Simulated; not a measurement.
# Run report: Cu₂Ni₃, geometry relaxation (part 1 of 3)

- system: Cu₂Ni₃ (5 atoms in the cell)
- method: DFT PBE, scalar-relativistic, plane waves, PAW, spin-polarised

The structure was made by a generator, so it may or may not be a known phase. Figures and captions count atoms from 1; the log counts them from 0 in places.

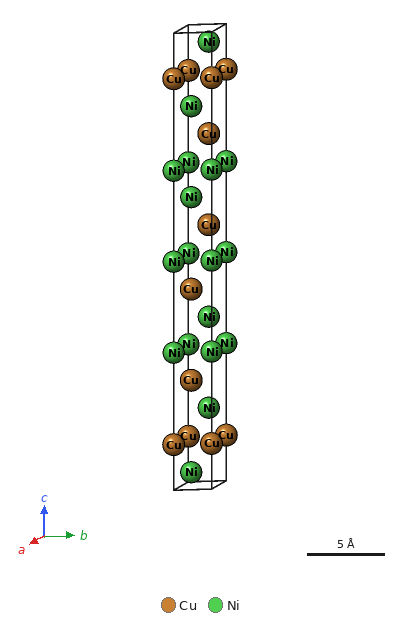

Figure 1. The input geometry (spheres-only view of the cell 3 times as large as that of the calculation, set on its symmetry axes, seen slightly off an axis).

**The input**
```yaml
crystal:
  lattice:
    - [1.2417680819, 0.7169351364, 10.2097727311]
    - [-1.2417680819, 0.7169351364, 10.2097727311]
    - [0.0, -1.4338702727, 10.2097727311]
  atoms:
    - { symbol: Cu, position: [0.0997520603, 0.0997520603, 0.0997520603] }
    - { symbol: Cu, position: [0.9002479397, 0.9002479397, 0.9002479397] }
    - { symbol: Ni, position: [0.6990664826, 0.6990664826, 0.6990664826], spin: 0.56 }
    - { symbol: Ni, position: [0.3009335174, 0.3009335174, 0.3009335174], spin: 0.56 }
    - { symbol: Ni, position: [0.5, 0.5, 0.5], spin: 0.26 }
basis:
  ecutwfc: 420
kpoints:
  mp_grid: { grid: [18, 18, 18] }
hamiltonian:
  xc: pbe
scf:
  occupations: { method: gaussian, width: 0.1 }
output:
  forces: true
  stress: true
  eigenvalues: true
  populations: true
magnetization:
  spin_polarized: true
relax:
  adjacent_minimum: "off"
  f_tol: 0.01
  max_steps: 30
  cell: { stress_tol: 0.1, fix: [volume] }
```

Launch command:
```bash
dft run input.yaml --threads 4 --pin off --max-ram 8192MiB --backend cpu --events-out ev --progress --plain --runs-dir out
```

**Log**
```
basis.fft_grid_basis auto: the FFT boxes are laid along the combinations [[1, 0, -1], [0, 1, -1], [0, 0, 1]] of the cell's own vectors, 2.484, 2.484 and 10.310 Å long. The dense box has 18×18×72 points. Along the cell's own vectors, as sized, it would have 72×72×72, 16.00 times as many. Of the 12 symmetry operations that the crystal satisfies within crystal.symmetry.tolerance (time reversal apart; of a slab, those that keep its plane) the dense box along the cell's own vectors carries 12, and the one as laid loses 8 of those. basis.fft_grid_basis: typed keeps the cell's own vectors: state it where this run's energies or levels are differenced outside the engine with another run's, or held beside a run that keeps those vectors.
Engine: dft, x86_64-unknown-linux-gnu
Pseudopotentials: kind: paw
Pseudopotential: Cu, paw, valence charge 19, recommended cutoff 420 eV (normal), Cu.paw
Pseudopotential: Ni, paw, valence charge 18, recommended cutoff 420 eV (normal), Ni.paw
Functional definition: PBE
  parameter kappa = 0.804
  parameter beta = 0.06672455060314922
  exchange = pbe_x(kappa = kappa, mu = beta*pi^2/3)
  correlation = pbe_c(beta = beta)
Crystal: 5 atoms, lattice volume = 54.537 Å³
Basis set: ecut = 420 eV, 1019 PW (Γ), FFT grids on a1−a3, a2−a3, a3, exchange–correlation on 36×36×144 points (8 copies of the dense FFT grid, shifted against one another)
Bands: 57, of which v1, the nominal top of the filled ones, is band 46 counted from 1 (45 counted from 0)
Symmetry: 12 space group operations
Space group: R-3m (ITA 166), of the structure as read, at distance tolerance 3.8e-5 Å
Magnetic group: BNS 166.97 (UNI 1327), of the structure as read, at distance tolerance 3.8e-5 Å
k-points: 580 of 5832
Non-local potential: Cu, projectors of the file, l = 0: 3, l = 1: 2, l = 2: 3, l = 3: 1
Non-local potential: Ni, projectors of the file, l = 0: 3, l = 1: 2, l = 2: 3, l = 3: 1
PAW form: soft (Blöchl's): semilocal exchange-correlation on the pseudo side does not see the compensation charge
PAW one-centre angular grid: Cu, 590 points (default); XC on 64 Gauss nodes
PAW one-centre angular grid: Ni, 590 points (default); XC on 64 Gauss nodes
Initial density: superposition of atomic densities (chi_scale 0.1, normalization cell)
Starting moments: Σ|m| = 1.38 μB on 3 of 5 sites
Initial wavefunctions: pseudopotential atomic-orbital guess
Functional: x = pbe(κ = 0.804, μ = 0.2195149727645171), c = pbe(β = 0.06672455060314922)
SCF iter   1: F=—  HF=-30767.765472 eV  |F-HF|=—  |Δ(HF+E_count)|=         —  Δρ=2.00e-1 (↑1.79e-1 ↓2.00e-1)  dr2=7.62e1  dr2_m=6.59e-2  M=1.274 μB ∫|m|=1.361 μB  β_m=0.30  ethr=3.10e-3  ⟨swp⟩=5.1  Hψ=202143  notcnv=0  defer=995
Mixer restart at iter 1: flushing history
preconditioner: auto → Kerker (q_TF=auto, 2.977 Å⁻¹)  [metal: Δε(μ)=0.000 eV  Ē_g=9.262 eV  σ=0.100 eV  W_gap=0.00  n_scr=20 (ndim 8)  ℏωp=36.3 eV  f_vac=0.000  D(μ)=11.93/eV (n_scr^D=254)]
spin=Collinear: Kerker preconditioning applied to the charge; magnetization (m = ρ↑ − ρ↓) channel mixes plain (no charge-response kernel on spin).
SCF iter   2: F=—  HF=-30770.387075 eV  |F-HF|=—  |Δ(HF+E_count)|=    2.62e0  Δρ=6.55e-2 (↑5.57e-2 ↓6.55e-2)  dr2=3.04e0  dr2_m=4.24e-2  M=1.299 μB ∫|m|=1.444 μB  β_m=0.27  ethr=3.10e-3  ⟨swp⟩=3.0  Hψ=167975  notcnv=0  defer=4347
SCF iter   3: F=—  HF=-30768.242798 eV  |F-HF|=—  |Δ(HF+E_count)|=    2.14e0  Δρ=2.67e-2 (↑2.67e-2 ↓2.54e-2)  dr2=3.67e0  dr2_m=1.45e-2  M=1.270 μB ∫|m|=1.421 μB  β_m=0.35  ethr=3.10e-3  ⟨swp⟩=2.9  Hψ=133982  notcnv=0  defer=4796
SCF iter   4: F=—  HF=-30769.149519 eV  |F-HF|=—  |Δ(HF+E_count)|=   9.07e-1  Δρ=2.61e-2 (↑2.50e-2 ↓2.61e-2)  dr2=3.38e0  dr2_m=3.24e-3  M=1.212 μB ∫|m|=1.395 μB  β_m=0.39  ethr=3.10e-3  ⟨swp⟩=2.2  Hψ=85221  notcnv=0  defer=4882
SCF iter   5: F=—  HF=-30769.443174 eV  |F-HF|=—  |Δ(HF+E_count)|=   2.94e-1  Δρ=1.42e-2 (↑1.03e-2 ↓1.42e-2)  dr2=1.16e0  dr2_m=4.56e-3  M=1.135 μB ∫|m|=1.353 μB  β_m=0.53  ethr=3.10e-3  ⟨swp⟩=2.0  Hψ=75318  notcnv=0  defer=4932
SCF iter   6: F=—  HF=-30769.324668 eV  |F-HF|=—  |Δ(HF+E_count)|=   1.19e-1  Δρ=2.02e-2 (↑1.93e-2 ↓2.02e-2)  dr2=5.65e-1  dr2_m=1.33e-3  M=1.093 μB ∫|m|=1.310 μB  β_m=0.60  ethr=1.26e-3  ⟨swp⟩=3.1  Hψ=106939  notcnv=0  defer=5015
SCF iter   7: F=—  HF=-30769.388822 eV  |F-HF|=—  |Δ(HF+E_count)|=         —  Δρ=9.73e-3 (↑9.29e-3 ↓9.73e-3)  dr2=1.17e-1  dr2_m=2.34e-3  M=1.121 μB ∫|m|=1.338 μB  β_m=0.60  ethr=6.14e-4  ⟨swp⟩=2.0  Hψ=82428  notcnv=0  defer=4987
Mixer restart at iter 7: flushing history
SCF iter   8: F=—  HF=-30769.417078 eV  |F-HF|=—  |Δ(HF+E_count)|=   2.83e-2  Δρ=7.91e-3 (↑6.77e-3 ↓7.91e-3)  dr2=7.24e-2  dr2_m=1.05e-3  M=1.118 μB ∫|m|=1.332 μB  β_m=0.48  ethr=1.27e-4  ⟨swp⟩=2.0  Hψ=113015  notcnv=0  defer=4984
SCF iter   9: F=—  HF=-30769.397505 eV  |F-HF|=—  |Δ(HF+E_count)|=   1.96e-2  Δρ=2.49e-3 (↑1.35e-3 ↓2.49e-3)  dr2=2.86e-3  dr2_m=1.21e-3  M=1.133 μB ∫|m|=1.348 μB  β_m=0.60  ethr=7.87e-5  ⟨swp⟩=2.0  Hψ=109248  notcnv=0  defer=4974
SCF iter  10: F=—  HF=-30769.399063 eV  |F-HF|=—  |Δ(HF+E_count)|=   1.56e-3  Δρ=2.26e-3 (↑1.89e-3 ↓2.26e-3)  dr2=4.45e-3  dr2_m=3.43e-4  M=1.139 μB ∫|m|=1.354 μB  β_m=0.60  ethr=3.11e-6  ⟨swp⟩=2.0  Hψ=115743  notcnv=0  defer=4974
SCF iter  11: F=—  HF=-30769.398935 eV  |F-HF|=—  |Δ(HF+E_count)|=   1.28e-4  Δρ=1.11e-3 (↑4.24e-4 ↓1.11e-3)  dr2=8.87e-4  dr2_m=1.93e-4  M=1.141 μB ∫|m|=1.357 μB  β_m=0.72  ethr=3.11e-6  ⟨swp⟩=2.0  Hψ=103449  notcnv=0  defer=4974
SCF iter  12: F=—  HF=-30769.399394 eV  |F-HF|=—  |Δ(HF+E_count)|=   4.59e-4  Δρ=1.32e-3 (↑9.79e-4 ↓1.32e-3)  dr2=1.97e-3  dr2_m=1.70e-5  M=1.135 μB ∫|m|=1.350 μB  β_m=0.50  ethr=9.64e-7  ⟨swp⟩=2.0  Hψ=107198  notcnv=0  defer=4974
SCF iter  13: F=—  HF=-30769.398977 eV  |F-HF|=—  |Δ(HF+E_count)|=   4.17e-4  Δρ=3.35e-4 (↑2.71e-4 ↓3.35e-4)  dr2=1.27e-4  dr2_m=4.25e-6  M=1.138 μB ∫|m|=1.353 μB  β_m=0.65  ethr=9.64e-7  ⟨swp⟩=2.0  Hψ=98609  notcnv=0  defer=4974
SCF iter  14: F=—  HF=-30769.398948 eV  |F-HF|=—  |Δ(HF+E_count)|=   2.92e-5  Δρ=6.82e-5 (↑6.82e-5 ↓4.50e-5)  dr2=4.10e-6  dr2_m=2.18e-7  M=1.139 μB ∫|m|=1.354 μB  β_m=0.83  ethr=1.38e-7  ⟨swp⟩=2.2  Hψ=82397  notcnv=0  defer=4974
SCF iter  15: F=—  HF=-30769.398949 eV  |F-HF|=—  |Δ(HF+E_count)|=   1.77e-6  Δρ=8.91e-5 (↑3.42e-5 ↓8.91e-5)  dr2=9.46e-6  dr2_m=4.84e-7  M=1.139 μB ∫|m|=1.354 μB  β_m=0.83  ethr=4.46e-9  ⟨swp⟩=2.2  Hψ=90268  notcnv=0  defer=4974
SCF iter  16: F=—  HF=-30769.398949 eV  |F-HF|=—  |Δ(HF+E_count)|=   1.43e-7  Δρ=4.61e-5 (↑1.91e-5 ↓4.61e-5)  dr2=3.37e-6  dr2_m=1.08e-7  M=1.139 μB ∫|m|=1.354 μB  β_m=0.66  ethr=4.46e-9  ⟨swp⟩=1.1  Hψ=66292  notcnv=0  defer=4974
SCF iter  17: F=—  HF=-30769.398949 eV  |F-HF|=—  |Δ(HF+E_count)|=   1.69e-7  Δρ=1.04e-5 (↑6.21e-6 ↓1.04e-5)  dr2=2.68e-7  dr2_m=2.98e-9  M=1.139 μB ∫|m|=1.354 μB  β_m=0.54  ethr=3.66e-9  ⟨swp⟩=1.0  Hψ=66129  notcnv=0  defer=4974
SCF iter  18: F=—  HF=-30769.398949 eV  |F-HF|=—  |Δ(HF+E_count)|=   1.15e-8  Δρ=3.57e-6 (↑1.92e-6 ↓3.57e-6)  dr2=1.14e-8  dr2_m=7.35e-10  M=1.139 μB ∫|m|=1.354 μB  β_m=0.60  ethr=2.92e-10  ⟨swp⟩=1.0  Hψ=66123  notcnv=0  defer=4974
SCF iter  19: F=-30769.398949 eV  HF=-30769.398949 eV  |F-HF|=9.39e-8  |Δ(HF+E_count)|=   3.97e-9  Δρ=6.94e-6 (↑3.32e-6 ↓6.94e-6)  dr2=9.76e-8  dr2_m=2.28e-9  M=1.139 μB ∫|m|=1.354 μB  ethr=1.24e-11  ⟨swp⟩=8.4  Hψ=284323  notcnv=0
SCF 1 converged in 19 iterations: F = -30769.398949 eV  dr2 = 9.76e-8
  greatest PAW one-centre occupation: 1.001 electrons in one spin orbital (limit 2), on the Ni atom at site 3 (counted from 0), in its partial waves of l = 1
relax step   1: F+E_penalty+E_count = -30769.39894906 eV  Δ(F+E_penalty+E_count) = +0.000e0 eV  max|allowed force component| = 4.825e-2 eV/Å  Δτ_max = 0.0000 Å  P = +5.766 GPa  Ω = 54.537 Å³  fix = [volume]  reactions: volume +5.766 GPa  (19 SCF iters, dr2 threshold 1.00e-7 eV, accepted)
Initial density: handed on by an earlier stage of this run
Starting moments: Σ|m| = 1.38 μB on 3 of 5 sites; this step starts from the density that it was given
Initial wavefunctions: those handed on with the density
iter 1 solved again at ethr=3.43e-8 eV; its pass at ethr=3.10e-3 eV (dr2=3.15e-5 eV) is discarded
SCF iter   1: F=—  HF=-30769.399049 eV  |F-HF|=—  |Δ(HF+E_count)|=         —  Δρ=1.72e-4 (↑7.97e-5 ↓1.72e-4)  dr2=2.99e-5  dr2_m=3.71e-6  M=1.138 μB ∫|m|=1.353 μB  β_m=0.65  ethr=3.43e-8  ⟨swp⟩=2.0  Hψ=213436  notcnv=0
preconditioner: auto → none  [metal: Δε(μ)=0.000 eV  Ē_g=10.308 eV  σ=0.100 eV  W_gap=0.00  n_scr=6 (ndim 8)  ℏωp=36.3 eV  f_vac=0.000  D(μ)=5.99/eV (n_scr^D=80)]
SCF iter   2: F=—  HF=-30769.399050 eV  |F-HF|=—  |Δ(HF+E_count)|=   1.05e-6  Δρ=1.16e-4 (↑1.05e-4 ↓1.16e-4)  dr2=3.56e-5  dr2_m=3.63e-7  M=1.139 μB ∫|m|=1.354 μB  β_m=0.33  ethr=3.25e-8  ⟨swp⟩=2.0  Hψ=100380  notcnv=0
SCF iter   3: F=—  HF=-30769.399043 eV  |F-HF|=—  |Δ(HF+E_count)|=   6.99e-6  Δρ=9.57e-5 (↑3.67e-5 ↓9.57e-5)  dr2=1.47e-5  dr2_m=1.73e-6  M=1.138 μB ∫|m|=1.353 μB  β_m=0.27  ethr=3.25e-8  ⟨swp⟩=2.0  Hψ=93885  notcnv=0
SCF iter   4: F=—  HF=-30769.399042 eV  |F-HF|=—  |Δ(HF+E_count)|=   1.18e-6  Δρ=5.11e-5 (↑2.84e-5 ↓5.11e-5)  dr2=8.01e-7  dr2_m=5.21e-7  M=1.138 μB ∫|m|=1.353 μB  β_m=0.32  ethr=1.60e-8  ⟨swp⟩=1.0  Hψ=66120  notcnv=0
SCF iter   5: F=—  HF=-30769.399042 eV  |F-HF|=—  |Δ(HF+E_count)|=   3.92e-7  Δρ=2.67e-5 (↑2.13e-5 ↓2.67e-5)  dr2=5.16e-7  dr2_m=9.84e-8  M=1.138 μB ∫|m|=1.353 μB  β_m=0.28  ethr=8.71e-10  ⟨swp⟩=2.0  Hψ=92502  notcnv=0
SCF iter   6: F=—  HF=-30769.399043 eV  |F-HF|=—  |Δ(HF+E_count)|=   6.27e-8  Δρ=9.08e-6 (↑8.91e-6 ↓9.08e-6)  dr2=1.12e-7  dr2_m=1.28e-8  M=1.138 μB ∫|m|=1.353 μB  β_m=0.29  ethr=5.61e-10  ⟨swp⟩=2.0  Hψ=87971  notcnv=0
SCF iter   7: F=—  HF=-30769.399043 eV  |F-HF|=—  |Δ(HF+E_count)|=   3.43e-8  Δρ=5.00e-6 (↑2.36e-6 ↓5.00e-6)  dr2=1.43e-8  dr2_m=4.07e-9  M=1.138 μB ∫|m|=1.353 μB  β_m=0.37  ethr=1.22e-10  ⟨swp⟩=2.4  Hψ=88843  notcnv=0
SCF iter   8: F=—  HF=-30769.399043 eV  |F-HF|=—  |Δ(HF+E_count)|=   3.35e-8  Δρ=3.58e-6 (↑1.20e-6 ↓3.58e-6)  dr2=9.80e-9  dr2_m=1.57e-9  M=1.138 μB ∫|m|=1.353 μB  β_m=0.61  ethr=1.56e-11  ⟨swp⟩=2.0  Hψ=91849  notcnv=0
SCF iter   9: F=—  HF=-30769.399043 eV  |F-HF|=—  |Δ(HF+E_count)|=   2.41e-8  Δρ=3.25e-6 (↑5.96e-7 ↓3.25e-6)  dr2=1.15e-8  dr2_m=1.60e-9  M=1.138 μB ∫|m|=1.353 μB  β_m=0.62  ethr=1.07e-11  ⟨swp⟩=2.0  Hψ=92466  notcnv=0
SCF iter  10: F=—  HF=-30769.399043 eV  |F-HF|=—  |Δ(HF+E_count)|=   3.90e-9  Δρ=2.09e-6 (↑1.88e-6 ↓2.09e-6)  dr2=6.12e-9  dr2_m=4.81e-10  M=1.138 μB ∫|m|=1.353 μB  β_m=0.48  ethr=1.07e-11  ⟨swp⟩=2.0  Hψ=91159  notcnv=0
SCF iter  11: F=—  HF=-30769.399043 eV  |F-HF|=—  |Δ(HF+E_count)|=   7.47e-9  Δρ=1.47e-5 (↑5.37e-6 ↓1.47e-5)  dr2=4.63e-7  dr2_m=1.33e-8  M=1.138 μB ∫|m|=1.353 μB  β_m=0.74  ethr=6.65e-12  ⟨swp⟩=2.0  Hψ=86996  notcnv=0
SCF iter  12: F=—  HF=-30769.399043 eV  |F-HF|=—  |Δ(HF+E_count)|=   3.06e-9  Δρ=1.04e-5 (↑3.96e-6 ↓1.04e-5)  dr2=2.51e-7  dr2_m=6.43e-9  M=1.138 μB ∫|m|=1.353 μB  β_m=0.59  ethr=6.65e-12  ⟨swp⟩=1.0  Hψ=66120  notcnv=0  recentre
SCF iter  13: F=-30769.399043 eV  HF=-30769.399043 eV  |F-HF|=6.55e-9  |Δ(HF+E_count)|=   3.45e-9  Δρ=1.46e-6 (↑6.00e-7 ↓1.46e-6)  dr2=6.69e-9  dr2_m=1.36e-10  M=1.138 μB ∫|m|=1.353 μB  ethr=6.65e-12  ⟨swp⟩=1.1  Hψ=137112  notcnv=0
the search or the solves at the SCF's close seem to have found levels that the self-consistency loop had missed (the run counts 1). By its estimate they hold under 1e-12 electrons; where the run keeps them, the occupations were computed again with them
SCF 2 converged in 13 iterations: F = -30769.399043 eV  dr2 = 6.69e-9
relax step   2: F+E_penalty+E_count = -30769.39904262 eV  Δ(F+E_penalty+E_count) = -9.357e-5 eV  max|allowed force component| = 2.989e-2 eV/Å  Δτ_max = 0.0012 Å  P = +5.756 GPa  Ω = 54.537 Å³  energy of the carried Pulay correction = -5.419e-18 eV  fix = [volume]  reactions: volume +5.756 GPa  (13 SCF iters, dr2 threshold 1.46e-7 eV, accepted)
iter 1 solved again at ethr=8.72e-8 eV; its pass at ethr=3.10e-3 eV (dr2=8.02e-5 eV) is discarded
```

Time and hardware: the PBE fixed-volume relaxation behind this (5 atoms in its input) took 7.4 min of wall time on 4 threads of Intel Xeon at 2.7 GHz, with a peak memory of 2.7 GiB. The host was shared, and the program was a development build.
